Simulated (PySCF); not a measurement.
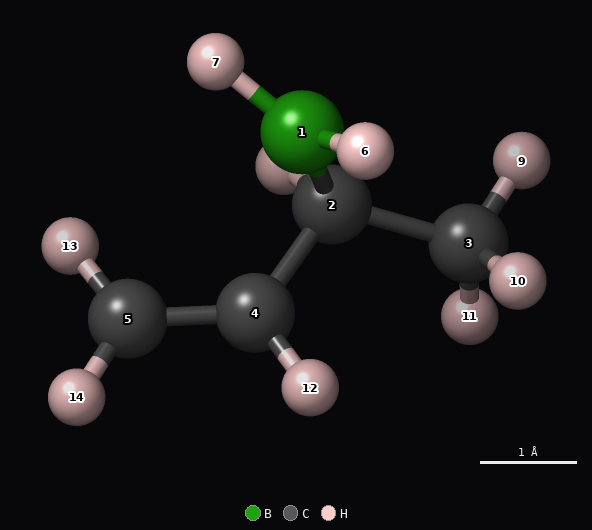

*The structure as given in the input (ball-and-stick view, seen at a tilt; atoms are numbered from 1 in the order of the input).*

Bond lengths as drawn: B–C 1.57 Å, B–H 1.17 Å, C–C 1.33 to 1.52 Å and C–H 1.08 to 1.09 Å.

**NMR shielding calculation of C4H9B**

- system: C4H9B
- method: GIAO PBE0/pcSseg-1 NMR shielding, non-relativistic, gas phase (PySCF 2.14.0)

The geometry comes from this level: GFN2-xTB. Figures and captions count atoms from 1; the log counts them from 0 in places.

Input:
```
{"job": {"kind": "nmr", "xc": "PBE0", "basis": "pcSseg-1"}, "charge": 0, "multiplicity": 1}
B     -0.238828     1.423830    -0.260750
C     -0.296469     0.071971     0.539654
C     -1.579084    -0.747604     0.574915
C      0.691358    -0.435967    -0.473612
C      1.999834    -0.197956    -0.436849
H     -0.893991     1.568203    -1.219377
H      0.482490     2.275091     0.086341
H      0.156752     0.097334     1.530903
H     -2.283874    -0.304556     1.275465
H     -2.048074    -0.774633    -0.406069
H     -1.381353    -1.770979     0.893301
H      0.270610    -0.993598    -1.300294
H      2.450812     0.351524     0.372803
H      2.669139    -0.563134    -1.198597
```

The first line tells a small driver script what to run in PySCF; the rest is the geometry in Å.

Launch command:
```bash
OMP_NUM_THREADS=1 python <driver script> task.json out
```

Log:
```
coarse grid: 11016 points
cycle   1  E = -182.3184078310  dE =  3.579e-01  |g| = 3.327e-01  |ddm| = 3.097e+00
cycle   2  E = -182.3193564293  dE = -9.486e-04  |g| = 3.433e-01  |ddm| = 6.342e-01
cycle   3  E = -182.3508688591  dE = -3.151e-02  |g| = 5.328e-02  |ddm| = 3.502e-01
cycle   4  E = -182.3513724168  dE = -5.036e-04  |g| = 2.895e-02  |ddm| = 6.364e-02
cycle   5  E = -182.3515768813  dE = -2.045e-04  |g| = 6.804e-03  |ddm| = 2.606e-02
cycle   6  E = -182.3515899559  dE = -1.307e-05  |g| = 1.357e-03  |ddm| = 6.710e-03
cycle   7  E = -182.3515904123  dE = -4.563e-07  |g| = 1.599e-04  |ddm| = 1.465e-03
final grid: 104392 points
cycle   8  E = -182.3814229966  dE = -3.258e-05  |g| = 7.401e-03  |ddm| = 2.493e-02
cycle   9  E = -182.3814197480  dE =  3.249e-06  |g| = 8.260e-03  |ddm| = 1.397e-02
cycle  10  E = -182.3814378061  dE = -1.806e-05  |g| = 1.027e-03  |ddm| = 7.681e-03
cycle  11  E = -182.3814380599  dE = -2.538e-07  |g| = 2.549e-04  |ddm| = 9.579e-04
cycle  12  E = -182.3814380758  dE = -1.587e-08  |g| = 7.413e-05  |ddm| = 2.454e-04
cycle  13  E = -182.3814380774  dE = -1.655e-09  |g| = 1.130e-05  |ddm| = 8.175e-05
cycle  14  E = -182.3814380775  dE = -3.058e-11  |g| = 3.101e-06  |ddm| = 1.726e-05
```

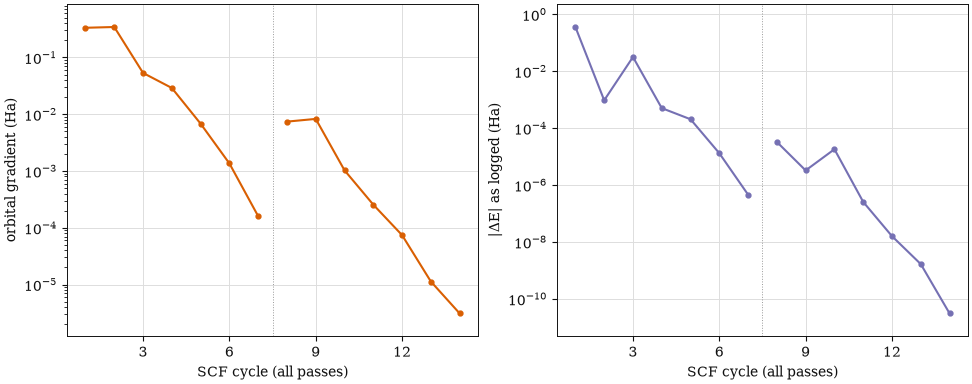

*Convergence of the self-consistent field: orbital gradient and size of the energy change against the SCF cycle. The dotted line marks the change from a coarse to the final integration grid.*

The first 7 cycles use a coarse grid, the final grid takes over at cycle 8, and the field converges after 14 cycles in all.

```
converged SCF energy = -182.3814380775

GIAO shielding tensors (ppm)
atom      isotropic    diamagn.    paramagn.     s11        s22        s33       span
  0 B       58.683     194.362    -135.680     17.468     28.823    129.757    112.289
  1 C      143.066     249.701    -106.635    114.136    138.774    176.286     62.149
  2 C      166.459     245.543     -79.084    151.720    161.967    185.690     33.970
  3 C       58.310     259.649    -201.339    -46.749     73.057    148.622    195.371
  4 C       45.006     253.999    -208.993    -77.091     51.823    160.286    237.378
  5 H       27.034      31.009      -3.975     23.582     27.823     29.695      6.113
  6 H       26.522      31.093      -4.570     23.306     26.604     29.657      6.351
  7 H       29.019      32.822      -3.803     24.029     29.480     33.547      9.518
  8 H       30.181      28.991       1.190     25.795     27.703     37.045     11.250
  9 H       30.403      30.248       0.155     26.854     28.495     35.859      9.005
 10 H       30.071      29.557       0.514     25.844     28.084     36.285     10.440
 11 H       26.733      33.521      -6.788     24.413     27.063     28.724      4.311
 12 H       26.057      31.404      -5.347     21.689     25.443     31.040      9.351
 13 H       25.560      29.519      -3.960     21.959     24.958     29.762      7.803
```

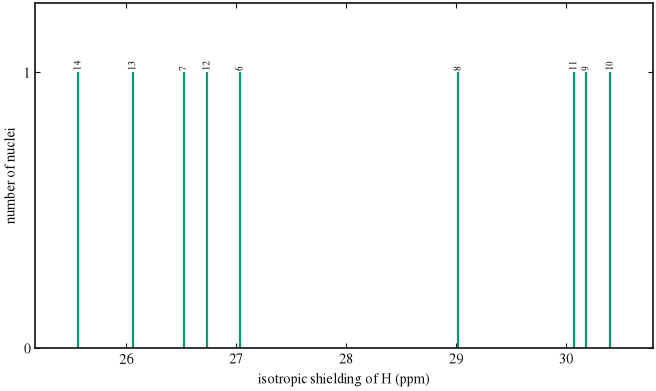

*Isotropic shieldings of the hydrogen nuclei in this fixed geometry, labelled by atom number; shielding grows to the right, so chemical shift grows to the left.*

The least shielded is H14 (25.6 ppm), the most shielded H10 (30.4 ppm).

Results in brief:

| quantity | value |
| --- | --- |
| outcome | converged |
| total energy | −182.381438 hartree |
| HOMO | −7.53 eV |
| LUMO | −1.19 eV |
| dipole moment | 1.19 D |
| isotropic shielding, B | 58.7 ppm |
| isotropic shielding, C | 45.0 to 166.5 ppm |
| isotropic shielding, H | 25.6 to 30.4 ppm |
| hardware | 1 CPU thread, shared host |
| wall time | 11 s |
| peak memory | 0.62 GiB |

Hardware: one thread of Arm Neoverse V1. The machine was shared with other jobs.
